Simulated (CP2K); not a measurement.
# C2H5GeNO (SMILES [H]/N=C1/[CH2][GeH2][O]1) at GFN0-xTB

Aim: the energy difference between two shapes of C2H5GeNO at GFN0-xTB, from 2 runs. 

The calculation is run with CP2K 2026.2.

2 further runs of the same task are left out: 1 that didn't finish, 1 set aside as unsound or not needed.

## Step 1: The structure to begin with

The species is C2H5GeNO (10 atoms), meant as a singlet with charge 0. As SMILES, `[H]/N=C1/[CH2][GeH2][O]1`. Geometry: a rough force-field guess.

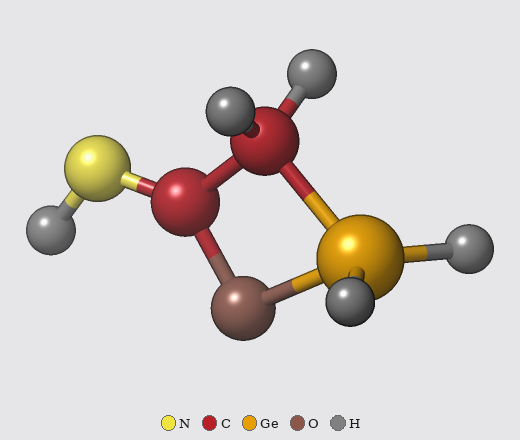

The structure, seen from a chosen angle (nitrogen yellow, carbon red, germanium amber, oxygen brown, hydrogen grey).

## Step 2: Energy and gradient at GFN0-xTB

The input, mol.inp:

```
&GLOBAL
    PROJECT mol
    RUN_TYPE ENERGY_FORCE
    PRINT_LEVEL MEDIUM
&END GLOBAL
&FORCE_EVAL
    METHOD QS
    &DFT
        &QS
            METHOD XTB
            EPS_DEFAULT 1.0E-10
            &XTB
                GFN_TYPE 0
                CHECK_ATOMIC_CHARGES F
            &END XTB
        &END QS
        &POISSON
            PERIODIC NONE
            POISSON_SOLVER ANALYTIC
        &END POISSON
        &SCF
            SCF_GUESS ATOMIC
            EPS_SCF 1.0E-07
            MAX_SCF 150
            ADDED_MOS 8
            &DIAGONALIZATION
                ALGORITHM STANDARD
            &END DIAGONALIZATION
            &MIXING
                METHOD DIRECT_P_MIXING
                ALPHA 0.4
            &END MIXING
            &SMEAR ON
                METHOD FERMI_DIRAC
                ELECTRONIC_TEMPERATURE [K] 300
            &END SMEAR
        &END SCF
        &PRINT
            &MOMENTS
                PERIODIC F
                REFERENCE COM
                MAX_MOMENT 1
            &END MOMENTS
            &MO ON
                ENERGIES T
                OCCUPATION_NUMBERS T
                NDIGITS 6
                &EACH
                    QS_SCF 0
                &END EACH
                ADD_LAST NUMERIC
            &END MO
            &HIRSHFELD OFF
            &END HIRSHFELD
        &END PRINT
    &END DFT
    &SUBSYS
        # box in angstrom
        &CELL
            ABC 15.2 13.2 12.7
            PERIODIC NONE
        &END CELL
        &COORD
            UNIT bohr
            N     -4.0132114    -1.2967301    -0.4401172
            C     -1.8549552    -0.2985767    -0.3409066
            C      0.5003995    -1.2819902     0.7538118
            Ge     2.5798541     1.4235307    -0.0876833
            O     -0.7213085     2.0452506    -1.2602584
            H     -5.5433226    -0.1613826    -1.3473747
            H      0.4631719    -1.4962851     2.8682263
            H      1.2742423    -2.9972946    -0.2056022
            H      4.3159455     0.8781557    -2.1869800
            H      3.1565985     3.0887574     2.2523646
        &END COORD
        &TOPOLOGY
            &CENTER_COORDINATES
            &END CENTER_COORDINATES
        &END TOPOLOGY
    &END SUBSYS
    &PRINT
        &FORCES ON
        &END FORCES
    &END PRINT
&END FORCE_EVAL
```

Launch:

```sh
$ OMP_NUM_THREADS=1 cp2k.psmp mol.inp > mol.out
```

Output:

```text
CP2K| version string:                                       CP2K version 2026.2
[...]
 GLOBAL| Method name                                                        CP2K
[...]
 GLOBAL| Run type                                                   ENERGY_FORCE
[...]
                             - Atoms:                                         10
[...]
                             - Spherical basis functions:                     35
[...]
 Number of electrons:                                                         28
[...]
  Fermi energy:                                                -0.29641977364320
[...]
 TB_DIPOLE| Moment [Debye]          5.80364589       1.14798813       0.71439422
 TB_DIPOLE| Derivative [a.u.]       0.00000000       0.00000000       0.00000000
[...]
 ENERGY| Total FORCE_EVAL ( QS ) energy [hartree]            -15.188760401644290
 FORCES| Atomic forces [hartree/bohr]
 FORCES|   Atom     x               y               z               |f|
 FORCES|      1 -2.81422157E-02  4.59612843E-02 -2.59161067E-02   5.98002387E-02
 FORCES|      2  5.12365984E-02  5.39401002E-02 -1.82871478E-02   7.66103335E-02
 FORCES|      3  8.67291867E-03 -6.58978075E-02  3.92155643E-02   7.71725407E-02
 FORCES|      4 -2.19524178E-03  3.71485875E-02  7.45393381E-03   3.79525726E-02
 FORCES|      5 -5.42929984E-02 -2.65573154E-02  9.32659203E-04   6.04474195E-02
 FORCES|      6  3.74362108E-02 -3.04096859E-02  2.22373860E-02   5.31104530E-02
 FORCES|      7 -8.56868558E-03 -1.40084378E-02 -1.60745725E-02   2.29793512E-02
 FORCES|      8 -1.67902784E-02 -1.99848144E-03  1.39165574E-02   2.18992682E-02
 FORCES|      9  9.54651771E-03  7.04442853E-03 -3.80540899E-03   1.24595791E-02
 FORCES|     10  3.09717424E-03 -5.22267240E-03 -1.96728648E-02   2.05885989E-02
 FORCES| Sum    -1.79977561E-16  1.87350135E-16  3.19189120E-16
 FORCES| Total atomic force                                       4.11550349E-16
[...]
```

Wall time 0.26 s (1 thread of Arm Neoverse V1, shared host).

## Step 3: The distorted shape at the same level

The input, mol.inp:

```
&GLOBAL
    PROJECT mol
    RUN_TYPE ENERGY_FORCE
    PRINT_LEVEL MEDIUM
&END

&FORCE_EVAL
    METHOD QUICKSTEP
    &DFT
        &QS
            METHOD XTB
            EPS_DEFAULT 1.0E-10
            &XTB
                GFN_TYPE 0
                CHECK_ATOMIC_CHARGES F
            &END
        &END
        &POISSON
            PERIODIC NONE
            POISSON_SOLVER ANALYTIC
        &END
        &SCF
            SCF_GUESS ATOMIC
            EPS_SCF 1.0E-07
            MAX_SCF 150
            ADDED_MOS 8
            &DIAGONALIZATION
                ALGORITHM STANDARD
            &END
            &MIXING
                METHOD DIRECT_P_MIXING
                ALPHA 0.4
            &END
            &SMEAR ON
                METHOD FERMI_DIRAC
                ELECTRONIC_TEMPERATURE [K] 300
            &END
        &END
        &PRINT
            &MOMENTS
                PERIODIC F
                REFERENCE COM
                MAX_MOMENT 1
            &END
            &MO ON
                ENERGIES T
                OCCUPATION_NUMBERS T
                NDIGITS 6
                &EACH
                    QS_SCF 0
                &END
                ADD_LAST NUMERIC
            &END
            &HIRSHFELD OFF
            &END
        &END
    &END
    &SUBSYS
        &CELL
            ABC 15.2 13.2 12.7
            PERIODIC NONE
        &END
        &COORD
            UNIT bohr
            N     -4.0132114    -1.2967301    -0.4401172
            C     -1.8549552    -0.2985767    -0.3409066
            C      0.5003995    -1.2819902     0.7538118
            Ge     2.2497095     1.4857083    -0.2049502
            O     -0.7213085     2.0452506    -1.2602584
            H     -5.5433226    -0.1613826    -1.3473747
            H      0.4631719    -1.4962851     2.8682263
            H      1.2742423    -2.9972946    -0.2056022
            H      4.3159455     0.8781557    -2.1869800
            H      3.1565985     3.0887574     2.2523646
        &END
        &TOPOLOGY
            &CENTER_COORDINATES
            &END
        &END
    &END
    &PRINT
        &FORCES ON
        &END
    &END
&END
```

Launch:

```sh
$ OMP_NUM_THREADS=1 cp2k.psmp mol.inp > mol.out
```

Output:

```text
CP2K| version string:                                       CP2K version 2026.2
[...]
 GLOBAL| Method name                                                        CP2K
[...]
 GLOBAL| Run type                                                   ENERGY_FORCE
[...]
                             - Atoms:                                         10
[...]
                             - Spherical basis functions:                     35
[...]
 Number of electrons:                                                         28
[...]
  Fermi energy:                                                -0.29717898451888
[...]
 TB_DIPOLE| Moment [Debye]          3.88203178       1.38895981       0.04058023
 TB_DIPOLE| Derivative [a.u.]       0.00000000       0.00000000       0.00000000
[...]
 ENERGY| Total FORCE_EVAL ( QS ) energy [hartree]            -15.180845671042311
 FORCES| Atomic forces [hartree/bohr]
 FORCES|   Atom     x               y               z               |f|
 FORCES|      1 -2.61514762E-02  4.78370065E-02 -2.62413760E-02   6.05052784E-02
 FORCES|      2  3.90518000E-02  4.49222288E-02 -1.68938821E-02   6.18744937E-02
 FORCES|      3 -5.07520438E-03 -8.95055834E-02  4.78087582E-02   1.01600613E-01
 FORCES|      4  7.28112556E-02  5.72971139E-02  3.95992302E-03   9.27368276E-02
 FORCES|      5 -8.17238120E-02 -1.73796601E-02 -1.10139999E-02   8.42742085E-02
 FORCES|      6  3.70027119E-02 -3.06205266E-02  2.22017351E-02   5.29125162E-02
 FORCES|      7 -8.11052756E-03 -1.41386061E-02 -1.63483247E-02   2.30856787E-02
 FORCES|      8 -1.64815689E-02 -1.80288840E-03  1.43819398E-02   2.19484102E-02
 FORCES|      9 -7.39869706E-03  1.18995157E-02  9.75000369E-03   1.70704940E-02
 FORCES|     10 -3.92448136E-03 -8.50860025E-03 -2.76047771E-02   2.91516989E-02
 FORCES| Sum     3.75567633E-16 -1.73472348E-17  1.52655666E-16
 FORCES| Total atomic force                                       4.05777926E-16
[...]
```

Run time: 0.26 s. Hardware: 1 thread of Arm Neoverse V1, shared host.

## Step 4: Summary of results

At GFN0-xTB:

| quantity | value |
| --- | --- |
| first shape: total energy | -15.18876 Eh |
| first shape: dipole moment (from atomic charges alone) | 5.96 D |
| first shape: HOMO energy | -11.13 eV |
| first shape: LUMO energy | -7.17 eV |
| first shape: HOMO–LUMO gap | 3.95 eV |
| first shape: dispersion energy | -7.58 kJ/mol |
| first shape: largest force on an atom | 3.968 eV/Å |
| distorted shape: total energy | -15.18085 Eh |
| distorted shape: dipole moment (from atomic charges alone) | 4.12 D |
| distorted shape: HOMO energy | -11.15 eV |
| distorted shape: LUMO energy | -7.19 eV |
| distorted shape: HOMO–LUMO gap | 3.96 eV |
| distorted shape: dispersion energy | -7.46 kJ/mol |
| distorted shape: largest force on an atom | 5.225 eV/Å |
| energy change with the atoms displaced | 0.215 eV |

With the atoms displaced the energy rises by 0.22 eV (5.0 kcal/mol). The first shape isn't relaxed at this level, so the change isn't measured from a minimum. The largest force (first shape) is 3.97 eV/Å: the shape isn't a stationary point for this species at this level. The dipole (first shape) comes from point charges on the atoms alone, without atomic dipoles, so it is partial. The dipole (distorted shape) comes from point charges on the atoms alone, without atomic dipoles, so it is partial.
